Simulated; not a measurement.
**RbReB2: what a guessed cell relaxes into**

Aim: relax a trial structure of RbReB2 and see where it ends.

Method: DFT PBE, scalar-relativistic, plane waves, PAW.

### 1 Starting point

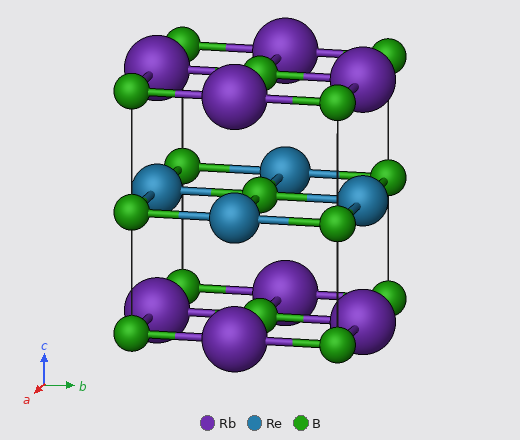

Start, viewed slightly off an axis; rubidium purple, rhenium blue, boron green. Atoms on the faces are drawn again on the opposite ones. The cell drawn here is the conventional one.

As a file:

```cif
data_structure
_symmetry_space_group_name_H-M 'P 1'
_symmetry_Int_Tables_number 1
_cell_length_a 3.5604
_cell_length_b 3.5604
_cell_length_c 5.9412
_cell_angle_alpha 90.000
_cell_angle_beta 90.000
_cell_angle_gamma 90.656
_cell_volume 75.31
loop_
_atom_site_label
_atom_site_type_symbol
_atom_site_fract_x
_atom_site_fract_y
_atom_site_fract_z
_atom_site_occupancy
Rb1 Rb 0.50000 0.50000 0.00000 1
Re1 Re 0.50000 0.50000 0.50000 1
B1 B 0.00000 0.00000 0.50000 1
B2 B 0.00000 0.00000 0.00000 1
```

Recipe of the guess: random cell by space group and Wyckoff sites (Cmmm, No. 65). Lengths come from tabulated atomic sizes and are only a guess.

### 2 Probe: one point on a coarse mesh

input.yaml reads:

```yaml
crystal:
  lattice:
    - [2.50312599, -2.53193801, 0.0]
    - [2.50312599, 2.53193801, 0.0]
    - [0.0, 0.0, 5.94122744]
  atoms:
    - { symbol: Rb, position: [0.5, 0.5, 0.0] }
    - { symbol: Re, position: [0.5, 0.5, 0.5] }
    - { symbol: B, position: [0.0, 0.0, 0.5] }
    - { symbol: B, position: [0.0, 0.0, 0.0] }
basis:
  ecutwfc: 420
kpoints:
  mp_grid: { grid: [6, 6, 4] }
hamiltonian:
  xc: pbe
scf:
  occupations: { method: gaussian, width: 0.1 }
  lower_state_search: "off"
output:
  forces: true
  stress: true
  eigenvalues: true
```

Started as:

```console
> dft run input.yaml --threads 1 --pin off --max-ram 2560MiB --backend cpu --events-out ev --progress --plain --runs-dir out
```

Output, cut to the lines that bear on the results:

```text
Warning: RAYON_NUM_THREADS=1 ignored (pool sized by the plan → 1); use --threads N
[...]
Pseudopotentials: kind: paw
Pseudopotential: Rb, paw, valence charge 9, recommended cutoff 420 eV (normal), Rb.paw
Pseudopotential: Re, paw, valence charge 15, recommended cutoff 420 eV (normal), Re.paw
Pseudopotential: B, paw, valence charge 3, recommended cutoff 420 eV (normal), B.paw
Functional definition: PBE
[...]
Crystal: 4 atoms, lattice volume = 75.308 Å³
Basis set: ecut = 420 eV, 1479 PW (Γ), exchange–correlation on 48×48×80 points (8 copies of the dense FFT grid, shifted against one another)
Bands: 19, of which v1, the nominal top of the filled ones, is band 15 counted from 1 (14 counted from 0)
Symmetry: 8 space group operations
Space group: Cmmm (ITA 65), of the structure as read, at distance tolerance 4.2e-5 Å
k-points: 39 of 144
[...]
SCF iter   1: F=—  HF=-14436.372070 eV  |F-HF|=—  |Δ(HF+E_count)|=         —  Δρ=1.91e-2  dr2=9.28e-1  ethr=1.77e-3  ⟨swp⟩=5.5  Hψ=3579  notcnv=0
[...]
SCF iter   8: F=-14436.266222 eV  HF=-14436.266222 eV  |F-HF|=2.13e-8  |Δ(HF+E_count)|=   3.22e-8  Δρ=5.16e-6  dr2=4.45e-8  ethr=3.33e-10  ⟨swp⟩=6.2  Hψ=3429  notcnv=0
[...]
SCF converged after 8 iterations
Free energy (F): -14436.266222 eV
[...]
E sigma→0 (E₀):  -14436.253366 eV
Entropy (-TS):   -0.025711 eV (-6.428 meV/atom)
Fermi energy:    8.840903 eV
[...]
--- Forces (eV/Å), atoms counted from 1 ---
  atom   1  Rb     0.00000000     0.00000000     0.00000000
  atom   2  Re     0.00000000     0.00000000     0.00000000
  atom   3  B      0.00000000     0.00000000     0.00000000
  atom   4  B     -0.00000000     0.00000000     0.00000000
[...]
--- Stress (GPa, compression-positive) ---
      -13.368770       0.000000       0.000000
        0.000000     -14.231731       0.000000
        0.000000       0.000000       0.309378
  P = ⅓ Tr σ = -9.0970 GPa (-90.970 kbar)
--- Band table (eV; the first three rows and the last of 39) ---
  k-point 0: bands = ["-71.0173", "-32.9496", "-32.9401", "-32.6230", "-18.0311", "-2.3535", "-2.0574", "-1.9776", "0.6506", "3.2396", "6.8775", "7.2098", "7.7236", "8.7531", "8.7734", "8.8071", "10.3005", "10.3062", "11.4867"]
[...]
```

Wall time 4.9 s (1 thread of Arm Neoverse N1, shared host); peak memory 0.34 GiB.

Read-out: pressure -9.1 GPa, largest force 0.00 eV/Å, gap on this mesh none (metal). A guess like this is first relaxed loosely on the coarse mesh.

### 3 Coarse relaxation

Edit input.yaml of step 2 so:

```diff
@@ -23 +23,6 @@
   eigenvalues: true
+relax:
+  adjacent_minimum: "off"
+  f_tol: 0.04
+  max_steps: 70
+  cell: { stress_tol: 0.4 }
```

Started as:

```console
> dft run input.yaml --threads 1 --pin off --max-ram 2560MiB --backend cpu --events-out ev --progress --plain --runs-dir out
```

Output:

```text
Warning: RAYON_NUM_THREADS=1 ignored (pool sized by the plan → 1); use --threads N
Engine: dft, aarch64-unknown-linux-gnu
Pseudopotentials: kind: paw
Pseudopotential: Rb, paw, valence charge 9, recommended cutoff 420 eV (normal), Rb.paw
Pseudopotential: Re, paw, valence charge 15, recommended cutoff 420 eV (normal), Re.paw
Pseudopotential: B, paw, valence charge 3, recommended cutoff 420 eV (normal), B.paw
Functional definition: PBE
  parameter kappa = 0.804
  parameter beta = 0.06672455060314922
  exchange = pbe_x(kappa = kappa, mu = beta*pi^2/3)
  correlation = pbe_c(beta = beta)
Crystal: 4 atoms, lattice volume = 75.308 Å³
Basis set: ecut = 420 eV, 1479 PW (Γ), exchange–correlation on 48×48×80 points (8 copies of the dense FFT grid, shifted against one another)
Bands: 19, of which v1, the nominal top of the filled ones, is band 15 counted from 1 (14 counted from 0)
Symmetry: 8 space group operations
Space group: Cmmm (ITA 65), of the structure as read, at distance tolerance 4.2e-5 Å
k-points: 39 of 144
Non-local potential: Rb, projectors of the file, l = 0: 3, l = 1: 2, l = 2: 2
Non-local potential: Re, projectors of the file, l = 0: 3, l = 1: 2, l = 2: 2, l = 3: 1
Non-local potential: B, projectors of the file, l = 0: 2, l = 1: 2, l = 2: 1
PAW form: soft (Blöchl's): semilocal exchange-correlation on the pseudo side does not see the compensation charge
PAW one-centre angular grid: Rb, 110 points (default); XC on 64 Gauss nodes
PAW one-centre angular grid: Re, 590 points (default); XC on 64 Gauss nodes
PAW one-centre angular grid: B, 110 points (default); XC on 64 Gauss nodes
Initial density: superposition of atomic densities (neutral atoms: chi_scale 0, normalization atom), corrected by the library's trained network
Initial wavefunctions: pseudopotential atomic-orbital guess
Functional: x = pbe(κ = 0.804, μ = 0.2195149727645171), c = pbe(β = 0.06672455060314922)
SCF iter   1: F=—  HF=-14436.372070 eV  |F-HF|=—  |Δ(HF+E_count)|=         —  Δρ=1.91e-2  dr2=9.28e-1  ethr=1.77e-3  ⟨swp⟩=5.5  Hψ=3579  notcnv=0
preconditioner: auto → Kerker (q_TF=auto, 2.340 Å⁻¹)  [metal: Δε(μ)=0.004 eV  Ē_g=6.437 eV  σ=0.100 eV  W_gap=0.02  n_scr=16 (ndim 8)  ℏωp=19.1 eV  f_vac=0.000  D(μ)=3.62/eV (n_scr^D=36)]
SCF iter   2: F=—  HF=-14436.309222 eV  |F-HF|=—  |Δ(HF+E_count)|=   6.28e-2  Δρ=1.01e-2  dr2=3.28e-1  ethr=1.77e-3  ⟨swp⟩=1.0  Hψ=1055  notcnv=0  defer=1
SCF iter   3: F=—  HF=-14436.267099 eV  |F-HF|=—  |Δ(HF+E_count)|=   4.21e-2  Δρ=2.48e-3  dr2=5.54e-3  ethr=1.09e-3  ⟨swp⟩=1.9  Hψ=825  notcnv=0  defer=1
SCF iter   4: F=—  HF=-14436.266305 eV  |F-HF|=—  |Δ(HF+E_count)|=   7.94e-4  Δρ=6.62e-4  dr2=8.99e-4  ethr=1.85e-5  ⟨swp⟩=2.0  Hψ=1212  notcnv=0  defer=2
SCF iter   5: F=—  HF=-14436.266181 eV  |F-HF|=—  |Δ(HF+E_count)|=   1.24e-4  Δρ=3.63e-4  dr2=2.42e-4  ethr=3.00e-6  ⟨swp⟩=2.0  Hψ=982  notcnv=0  defer=2
SCF iter   6: F=—  HF=-14436.266175 eV  |F-HF|=—  |Δ(HF+E_count)|=   6.41e-6  Δρ=6.59e-5  dr2=1.18e-5  ethr=8.06e-7  ⟨swp⟩=1.0  Hψ=739  notcnv=0  defer=2
SCF iter   7: F=—  HF=-14436.266222 eV  |F-HF|=—  |Δ(HF+E_count)|=   4.69e-5  Δρ=1.76e-5  dr2=2.78e-7  ethr=3.95e-8  ⟨swp⟩=1.0  Hψ=739  notcnv=0  defer=2
SCF iter   8: F=-14436.266222 eV  HF=-14436.266222 eV  |F-HF|=2.13e-8  |Δ(HF+E_count)|=   3.22e-8  Δρ=5.16e-6  dr2=4.45e-8  ethr=3.33e-10  ⟨swp⟩=6.2  Hψ=3429  notcnv=0
SCF 1 converged in 8 iterations: F = -14436.266222 eV  dr2 = 4.45e-8
relax step   1: F+E_penalty+E_count = -14436.26622187 eV  Δ(F+E_penalty+E_count) = +0.000e0 eV  max|allowed force component| = 1.016e-29 eV/Å  Δτ_max = 0.0000 Å  P = -9.097 GPa  Ω = 75.308 Å³  (8 SCF iters, dr2 threshold 1.00e-7 eV, accepted)
Crystal: 4 atoms, lattice volume = 68.533 Å³
Basis set: ecut = 420 eV, 1353 PW (Γ), exchange–correlation on 48×48×80 points (8 copies of the dense FFT grid, shifted against one another)
Initial density: handed on by an earlier stage of this run
Initial wavefunctions: those handed on with the density
SCF iter   1: F=—  HF=-14436.860388 eV  |F-HF|=—  |Δ(HF+E_count)|=         —  Δρ=3.31e-2  dr2=2.41e0  ethr=3.10e-3  ⟨swp⟩=6.4  Hψ=3838  notcnv=0
preconditioner: auto → Kerker (q_TF=auto, 2.377 Å⁻¹)  [metal: Δε(μ)=0.029 eV  Ē_g=6.754 eV  σ=0.100 eV  W_gap=0.16  n_scr=16 (ndim 8)  ℏωp=20.1 eV  f_vac=0.000  D(μ)=5.75/eV (n_scr^D=66)]
SCF iter   2: F=—  HF=-14436.756943 eV  |F-HF|=—  |Δ(HF+E_count)|=   1.03e-1  Δρ=1.54e-2  dr2=5.00e-1  ethr=3.10e-3  ⟨swp⟩=1.0  Hψ=1053  notcnv=0
SCF iter   3: F=—  HF=-14436.723129 eV  |F-HF|=—  |Δ(HF+E_count)|=   3.38e-2  Δρ=5.90e-3  dr2=7.56e-2  ethr=1.67e-3  ⟨swp⟩=1.0  Hψ=739  notcnv=0
SCF iter   4: F=—  HF=-14436.716088 eV  |F-HF|=—  |Δ(HF+E_count)|=   7.04e-3  Δρ=1.08e-3  dr2=5.66e-4  ethr=2.52e-4  ⟨swp⟩=1.4  Hψ=775  notcnv=0
SCF iter   5: F=—  HF=-14436.716086 eV  |F-HF|=—  |Δ(HF+E_count)|=   1.82e-6  Δρ=3.06e-4  dr2=6.99e-5  ethr=1.89e-6  ⟨swp⟩=2.1  Hψ=1152  notcnv=0  defer=2
SCF iter   6: F=—  HF=-14436.716120 eV  |F-HF|=—  |Δ(HF+E_count)|=   3.40e-5  Δρ=8.27e-5  dr2=1.67e-5  ethr=2.33e-7  ⟨swp⟩=2.1  Hψ=980  notcnv=0  defer=2
SCF iter   7: F=—  HF=-14436.716120 eV  |F-HF|=—  |Δ(HF+E_count)|=   1.81e-7  Δρ=2.52e-5  dr2=2.03e-6  ethr=5.56e-8  ⟨swp⟩=1.1  Hψ=741  notcnv=0  defer=2
SCF iter   8: F=-14436.716120 eV  HF=-14436.716120 eV  |F-HF|=9.06e-9  |Δ(HF+E_count)|=   1.14e-7  Δρ=5.33e-6  dr2=1.99e-8  ethr=1.33e-9  ⟨swp⟩=5.6  Hψ=3123  notcnv=0
SCF 2 converged in 8 iterations: F = -14436.716120 eV  dr2 = 1.99e-8
relax step   2: F+E_penalty+E_count = -14436.71611972 eV  Δ(F+E_penalty+E_count) = -4.499e-1 eV  max|allowed force component| = 8.125e-29 eV/Å  Δτ_max = 0.0000 Å  P = -3.280 GPa  Ω = 68.533 Å³  energy of the carried Pulay correction = +3.050e-3 eV  (8 SCF iters, dr2 threshold 4.00e-7 eV, accepted)
Crystal: 4 atoms, lattice volume = 66.291 Å³
Basis set: ecut = 420 eV, 1301 PW (Γ), exchange–correlation on 48×48×80 points (8 copies of the dense FFT grid, shifted against one another)
SCF iter   1: F=—  HF=-14436.982223 eV  |F-HF|=—  |Δ(HF+E_count)|=         —  Δρ=4.23e-2  dr2=4.23e0  ethr=3.10e-3  ⟨swp⟩=6.2  Hψ=3857  notcnv=0
preconditioner: auto → Kerker (q_TF=auto, 2.391 Å⁻¹)  [metal: Δε(μ)=0.018 eV  Ē_g=7.091 eV  σ=0.100 eV  W_gap=0.10  n_scr=16 (ndim 8)  ℏωp=20.4 eV  f_vac=0.000  D(μ)=6.38/eV (n_scr^D=76)]
SCF iter   2: F=—  HF=-14436.825040 eV  |F-HF|=—  |Δ(HF+E_count)|=   1.57e-1  Δρ=1.39e-2  dr2=3.77e-1  ethr=3.10e-3  ⟨swp⟩=1.0  Hψ=1053  notcnv=0
SCF iter   3: F=—  HF=-14436.803607 eV  |F-HF|=—  |Δ(HF+E_count)|=   2.14e-2  Δρ=6.39e-3  dr2=7.44e-2  ethr=1.26e-3  ⟨swp⟩=1.0  Hψ=735  notcnv=0  defer=2
SCF iter   4: F=—  HF=-14436.797454 eV  |F-HF|=—  |Δ(HF+E_count)|=   6.15e-3  Δρ=1.84e-3  dr2=5.92e-3  ethr=2.48e-4  ⟨swp⟩=1.1  Hψ=738  notcnv=0  defer=5
SCF iter   5: F=—  HF=-14436.796940 eV  |F-HF|=—  |Δ(HF+E_count)|=   5.14e-4  Δρ=4.83e-4  dr2=4.06e-4  ethr=1.97e-5  ⟨swp⟩=1.0  Hψ=735  notcnv=0  defer=5
SCF iter   6: F=—  HF=-14436.796904 eV  |F-HF|=—  |Δ(HF+E_count)|=   3.56e-5  Δρ=1.19e-4  dr2=2.96e-5  ethr=1.35e-6  ⟨swp⟩=1.6  Hψ=810  notcnv=0  defer=5
SCF iter   7: F=—  HF=-14436.796878 eV  |F-HF|=—  |Δ(HF+E_count)|=   2.58e-5  Δρ=3.02e-5  dr2=2.39e-6  ethr=9.85e-8  ⟨swp⟩=1.4  Hψ=784  notcnv=0  defer=5
SCF iter   8: F=-14436.796878 eV  HF=-14436.796878 eV  |F-HF|=3.21e-7  |Δ(HF+E_count)|=   1.15e-7  Δρ=1.08e-5  dr2=3.51e-7  ethr=1.33e-9  ⟨swp⟩=6.9  Hψ=3344  notcnv=0
SCF 3 converged in 8 iterations: F = -14436.796878 eV  dr2 = 3.51e-7
relax step   3: F+E_penalty+E_count = -14436.79687793 eV  Δ(F+E_penalty+E_count) = -8.076e-2 eV  max|allowed force component| = 1.035e-29 eV/Å  Δτ_max = 0.0000 Å  P = +2.665 GPa  Ω = 66.291 Å³  energy of the carried Pulay correction = +4.274e-3 eV  (8 SCF iters, dr2 threshold 4.00e-7 eV, accepted)
Crystal: 4 atoms, lattice volume = 67.738 Å³
Basis set: ecut = 420 eV, 1333 PW (Γ), exchange–correlation on 48×48×80 points (8 copies of the dense FFT grid, shifted against one another)
iter 1 solved again at ethr=4.22e-4 eV; its pass at ethr=3.10e-3 eV (dr2=1.27e-1 eV) is discarded
SCF iter   1: F=—  HF=-14436.833472 eV  |F-HF|=—  |Δ(HF+E_count)|=         —  Δρ=8.42e-3  dr2=1.36e-1  ethr=4.22e-4  ⟨swp⟩=1.0  Hψ=4330  notcnv=0
preconditioner: auto → Kerker (q_TF=auto, 2.382 Å⁻¹)  [metal: Δε(μ)=0.072 eV  Ē_g=7.019 eV  σ=0.100 eV  W_gap=0.38  n_scr=16 (ndim 8)  ℏωp=20.2 eV  f_vac=0.000  D(μ)=1.77/eV (n_scr^D=16)]
SCF iter   2: F=—  HF=-14436.822538 eV  |F-HF|=—  |Δ(HF+E_count)|=   1.09e-2  Δρ=3.90e-3  dr2=3.11e-2  ethr=4.22e-4  ⟨swp⟩=1.0  Hψ=741  notcnv=0
SCF iter   3: F=—  HF=-14436.818823 eV  |F-HF|=—  |Δ(HF+E_count)|=   3.72e-3  Δρ=8.02e-4  dr2=7.80e-4  ethr=1.04e-4  ⟨swp⟩=1.1  Hψ=743  notcnv=0
SCF iter   4: F=—  HF=-14436.818682 eV  |F-HF|=—  |Δ(HF+E_count)|=   1.41e-4  Δρ=1.52e-4  dr2=1.63e-5  ethr=2.60e-6  ⟨swp⟩=1.9  Hψ=866  notcnv=0
SCF iter   5: F=—  HF=-14436.818675 eV  |F-HF|=—  |Δ(HF+E_count)|=   6.55e-6  Δρ=3.57e-5  dr2=1.23e-6  ethr=5.44e-8  ⟨swp⟩=2.2  Hψ=1070  notcnv=0
SCF iter   6: F=-14436.818676 eV  HF=-14436.818676 eV  |F-HF|=5.95e-10  |Δ(HF+E_count)|=   2.70e-7  Δρ=9.22e-6  dr2=6.65e-8  ethr=1.33e-9  ⟨swp⟩=6.1  Hψ=3248  notcnv=0
SCF 4 converged in 6 iterations: F = -14436.818676 eV  dr2 = 6.65e-8
relax step   4: F+E_penalty+E_count = -14436.81867554 eV  Δ(F+E_penalty+E_count) = -2.180e-2 eV  max|allowed force component| = 7.297e-29 eV/Å  Δτ_max = 0.0000 Å  P = +0.041 GPa  Ω = 67.738 Å³  energy of the carried Pulay correction = +3.564e-3 eV  (6 SCF iters, dr2 threshold 4.00e-7 eV, accepted)
Basis set: ecut = 420 eV, 1333 PW (Γ), exchange–correlation on 48×48×90 points (8 copies of the dense FFT grid, shifted against one another)
Initial wavefunctions: pseudopotential atomic-orbital guess (no wavefunctions were taken with the density)
iter 1 solved again at ethr=6.88e-7 eV; its pass at ethr=3.10e-3 eV (dr2=2.06e-4 eV) is discarded
SCF iter   1: F=—  HF=-14436.816686 eV  |F-HF|=—  |Δ(HF+E_count)|=         —  Δρ=2.57e-4  dr2=5.29e-6  ethr=6.88e-7  ⟨swp⟩=3.0  Hψ=5768  notcnv=0
preconditioner: auto → Kerker (q_TF=auto, 2.382 Å⁻¹)  [metal: Δε(μ)=0.062 eV  Ē_g=6.994 eV  σ=0.100 eV  W_gap=0.32  n_scr=16 (ndim 8)  ℏωp=20.2 eV  f_vac=0.000  D(μ)=1.88/eV (n_scr^D=16)]
SCF iter   2: F=—  HF=-14436.816696 eV  |F-HF|=—  |Δ(HF+E_count)|=   1.03e-5  Δρ=1.32e-4  dr2=1.36e-6  ethr=1.76e-8  ⟨swp⟩=2.2  Hψ=1307  notcnv=0
SCF iter   3: F=—  HF=-14436.816696 eV  |F-HF|=—  |Δ(HF+E_count)|=   3.65e-7  Δρ=7.96e-6  dr2=1.06e-8  ethr=4.52e-9  ⟨swp⟩=2.0  Hψ=1249  notcnv=0
iter 4 did not close the SCF: its close was put off for the readings that it lacked (scf_convergence_deferred on its scf_iter line)
SCF iter   4: F=-14436.816696 eV  HF=-14436.816696 eV  |F-HF|=2.13e-10  |Δ(HF+E_count)|=   1.70e-8  Δρ=1.72e-6  dr2=1.43e-9  ethr=3.54e-11  ⟨swp⟩=2.0  Hψ=1002  notcnv=0
iter 5 did not close the SCF: its close was put off for the readings that it lacked (scf_convergence_deferred on its scf_iter line)
SCF iter   5: F=-14436.816696 eV  HF=-14436.816696 eV  |F-HF|=3.27e-11  |Δ(HF+E_count)|=  4.24e-10  Δρ=3.29e-7  dr2=1.34e-10  ethr=4.78e-12  ⟨swp⟩=2.7  Hψ=1103  notcnv=0
SCF iter   6: F=-14436.816696 eV  HF=-14436.816696 eV  |F-HF|=2.00e-11  |Δ(HF+E_count)|=  1.82e-11  Δρ=8.20e-8  dr2=1.65e-11  ethr=1.00e-12  ⟨swp⟩=2.0  Hψ=2180  notcnv=0
SCF 5 converged in 6 iterations: F = -14436.816696 eV  dr2 = 1.65e-11
relax step   5: F+E_penalty+E_count = -14436.81669593 eV  Δ(F+E_penalty+E_count) = +1.980e-3 eV  max|allowed force component| = 7.218e-29 eV/Å  Δτ_max = 0.0000 Å  P = +0.019 GPa  Ω = 67.738 Å³  stress off target by 1.19e-1 GPa  SCF on the basis re-selected at this cell (its energy is not comparable with the rows above)  (6 SCF iters)
basis re-selected at this cell: Δ(F+E_penalty+E_count) = +1.980e-3 eV, ΔP = -0.023 GPa vs the last step (what re-selecting the basis moved, of the pressure what is left beyond the Pulay correction that the steps carried, after the strain that the cell walked since its last selection, with what the two solves' SCF thresholds leave and, on support functions, any second-order correction that the steps lacked; it is no measure of the basis error at this ecutwfc). The dense FFT grid was sized anew with the basis: this SCF ran on 24×24×45 points, the steps before it on 24×24×40, so part of this shift can come from that change (see relax.cell in the input reference). This SCF's stress stands 1.19e-1 GPa from its target on what of the cell is left free (relax.cell.stress_tol is 4.00e-1 GPa) and its largest allowed force component is 7.22e-29 eV/Å (relax.f_tol is 4.00e-2 eV/Å): within both
SCF converged after 6 iterations
Free energy (F): -14436.816696 eV
Harris-Foulkes:  -14436.816696 eV  (|F-HF|=2.00e-11)
Internal energy: -14436.807280 eV  (E = F + TS)
E sigma→0 (E₀):  -14436.811988 eV
Entropy (-TS):   -0.009416 eV (-2.354 meV/atom)
Fermi energy:    10.248631 eV
--- Per-component energies (eV) ---
  E_band       = -270.173065
  E_kinetic    = 810.589837
  E_local      = -1967.033632  (includes V_loc(G=0)·N_el)
  E_nonlocal   = 254.955104
  E_hartree    = 661.861806
  E_xc         = -590.957961
  E_vxc        = -507.330440  (∫ρ·V_xc dr)
  E_paw        = -11434.249336  (= ΣΔE_a)
  E_vpaw       = -185.077610  (= ΣTr[D̂ρ^β])
  E_aug_tail   = -0.000079  (compensation charges beyond the density's cutoff)
  E_ewald      = -2171.973018
  E_smearing   = -0.009416  (= −TS)
  E_closure    = 0.000000  (closes the sum)
  Σ components = -14436.816696   (vs F -14436.816696, Δ=0.00e0)
--- Forces (eV/Å), atoms counted from 1 ---
  atom   1  Rb     0.00000000     0.00000000     0.00000000
  atom   2  Re     0.00000000     0.00000000     0.00000000
  atom   3  B      0.00000000     0.00000000     0.00000000
  atom   4  B      0.00000000     0.00000000     0.00000000
  max |Σ_I F_I| component: 1.15e-28 eV/Å
--- Stress (GPa, compression-positive) ---
        0.118686       0.000000       0.000000
        0.000000      -0.067387       0.000000
        0.000000       0.000000       0.004501
  P = ⅓ Tr σ = 0.0186 GPa (0.186 kbar)
--- Band table (eV; the first three rows and the last of 39) ---
  k-point 0: bands = ["-69.5845", "-31.4904", "-31.4902", "-31.2217", "-17.2954", "-1.4228", "-1.1035", "-1.0949", "1.3509", "4.3575", "7.6762", "8.5427", "8.8827", "10.4113", "10.4463", "10.4487", "12.2151", "12.2152", "12.9593"]
  k-point 1: bands = ["-69.5845", "-31.4905", "-31.4903", "-31.2217", "-17.2935", "-1.5242", "-1.1047", "-1.0961", "1.5202", "4.1717", "7.6814", "8.8101", "9.3294", "10.4116", "10.4933", "10.4957", "12.2095", "12.2102", "12.4422"]
  k-point 2: bands = ["-69.5845", "-31.4904", "-31.4902", "-31.2218", "-17.2915", "-1.6175", "-1.1059", "-1.0973", "1.6941", "3.9796", "7.6867", "9.3001", "9.7433", "10.4119", "10.5424", "10.5446", "11.6129", "12.2024", "12.2037"]
  k-point 38: bands = ["-69.5786", "-31.5788", "-31.5784", "-31.2053", "-16.7384", "-2.9348", "-2.9321", "-0.7760", "3.3537", "3.8028", "8.7894", "8.7967", "9.0594", "9.0611", "10.6985", "11.0573", "12.0153", "12.2413", "14.0928"]
--- Relaxed structure (4 steps of the walk, 4 accepted, 1 SCFs on fresh bases) ---
  F+E_penalty+E_count = -14436.81669593 eV   max|allowed force component| = 7.218e-29 eV/Å   (the final SCF, on the basis selected at the relaxed cell)
  cell:  # Å, volume = 67.7384 Å³
    - [2.3339898579033087, -2.3360349149654005, 0.0]
    - [2.3339898579033087, 2.3360349149654005, 0.0]
    - [0.0, 0.0, 6.21192844374419]
  atoms:
    - { symbol: Rb, position: [0.49999999999999994, 0.49999999999999994, 0.0] }
    - { symbol: Re, position: [0.49999999999999994, 0.49999999999999994, 0.49999999999999994] }
    - { symbol: B, position: [-2.4044059708756852e-36, -2.4044059708756852e-36, 0.49999999999999994] }
    - { symbol: B, position: [-2.4044059708756852e-36, -2.4044059708756852e-36, 0.0] }
```

Wall time 27 s (1 thread of Arm Neoverse N1, shared host); peak memory 0.36 GiB.

Relaxation path:

| step | E - E(step 1) (eV/cell) | largest force component (eV/Å) | pressure (GPa) | volume (Å³) |
| --- | --- | --- | --- | --- |
| 1 | 0.0000 | 0.0000 | -9.10 | 75.31 |
| 2 | -0.4499 | 0.0000 | -3.28 | 68.53 |
| 3 | -0.5307 | 0.0000 | 2.66 | 66.29 |
| 4 | -0.5525 | 0.0000 | 0.04 | 67.74 |
| 5 | -0.5505 | 0.0000 | 0.02 | 67.74 |

Step 1 is the start. Step 5 repeats the geometry before it on a plane-wave basis chosen anew for that cell, so its energy need not be comparable with the rows above.

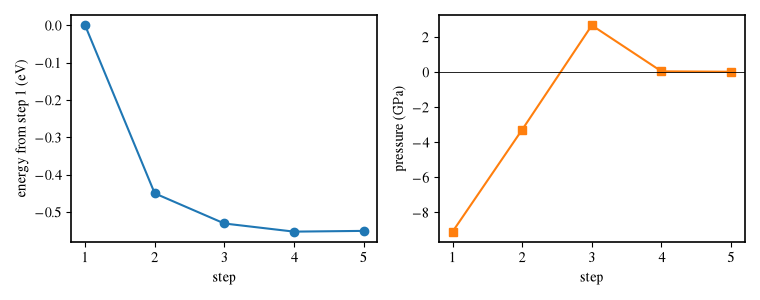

Energy and pressure along the relaxation.

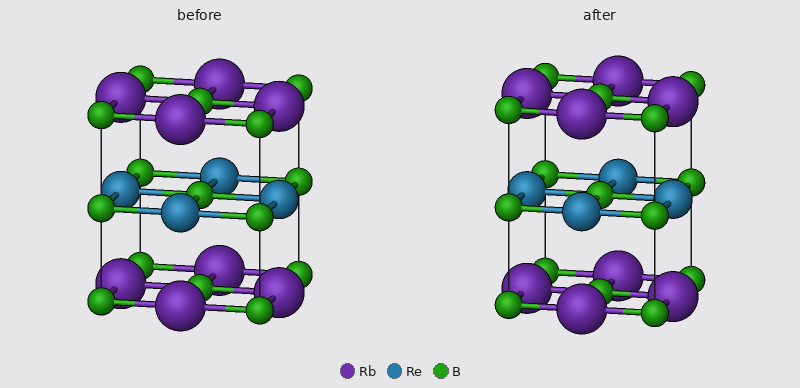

The structure before (left) and after (right) the relaxation, drawn at the same scale.

Lengths and angles in the start's conventional setting:

|  | before | after | change |
| --- | --- | --- | --- |
| a (Å) | 5.006 | 4.668 | -6.8 % |
| b (Å) | 5.064 | 4.672 | -7.7 % |
| c (Å) | 5.941 | 6.212 | +4.6 % |
| volume (Å³/atom) | 18.83 | 16.93 | -10.1 % |
| shortest distance (Å) | 2.503 | 2.334 | -6.8 % |
| space group (0.01 Å) | Cmmm | P4/mmm | changed |

The run keeps the 8 symmetry operations of the start, so it could not have lowered the symmetry.

(Continued in part 2 of 2.)
